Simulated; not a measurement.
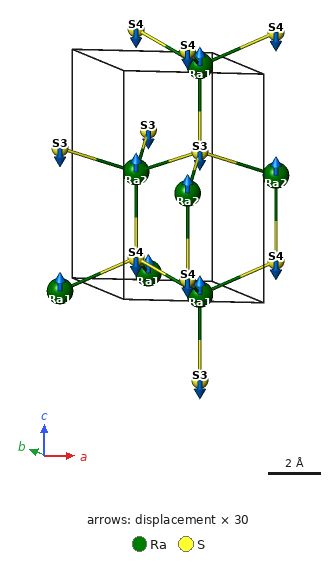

This is a relaxation of solid RaS (built on the wurtzite type) (coarse preliminary run). The starting structure is drawn; blue arrows show the displacements (the part carried along by the change of the cell is left out), 30 times their true length.

The picture is a ball-and-stick view of the cell of the calculation, seen slightly off an axis.

Method: DFT PBEsol, scalar-relativistic, plane waves, PAW.

Input file:
```yaml
crystal:
  lattice:
    - [5.4613398617, 0.0, 0.0]
    - [-2.7306699308, 4.7296590589, 0.0]
    - [0.0, 0.0, 8.9444137577]
  atoms:
    - { symbol: Ra, position: [0.6666666667, 0.3333333333, 0.0] }
    - { symbol: Ra, position: [0.3333333333, 0.6666666667, 0.5] }
    - { symbol: S, position: [0.6666666667, 0.3333333333, 0.6252] }
    - { symbol: S, position: [0.3333333333, 0.6666666667, 0.1252] }
basis:
  ecutwfc: 600
  ecutrho_ratio: 5
kpoints:
  mp_grid: { grid: [4, 4, 2] }
hamiltonian:
  xc: pbesol
scf:
  occupations: { method: gaussian, width: 0.05 }
output:
  forces: true
  stress: true
  eigenvalues: true
relax:
  f_tol: 0.04
  max_steps: 40
  cell: { stress_tol: 0.4, fix: [volume] }
```

Run as
```bash
dft run input.yaml --threads 4 --pin off --max-ram 4096MiB --backend cpu --events-out ev --progress --plain --runs-dir out
```

What happened in the run?

Answer. The largest moves relative to the cell, 0.025 Å, are those of Ra1, Ra2, S3 and S4. S4 goes along −c. By element the largest moves are S 0.025 Å, Ra 0.025 Å. The drawn cell changes at constant volume: a = b 5.461 → 5.496 Å (+0.6 %), c 8.944 → 8.833 Å (−1.2 %). Near-neighbour distances that change, for instance: Ra1–S3 3.352 → 3.362 Å. The space group stays P6_3mc (No. 186). Over 1 accepted move (2 points after the start) the energy falls by 2.6 meV per atom. Largest force component: 0.061 eV/Å at the start, 0.01 eV/Å at the end. The pressure goes from −4.03 to −4.04 GPa. The SCF was repeated once at an unchanged geometry on a basis and grid sized afresh for the cell, which shifted the energy by less than 0.05 meV per atom at most. The run took 3 s on 4 threads of AMD EPYC 9R45 96-Core Processor (Zen 5), on a shared host, peak memory 1.1 GiB.
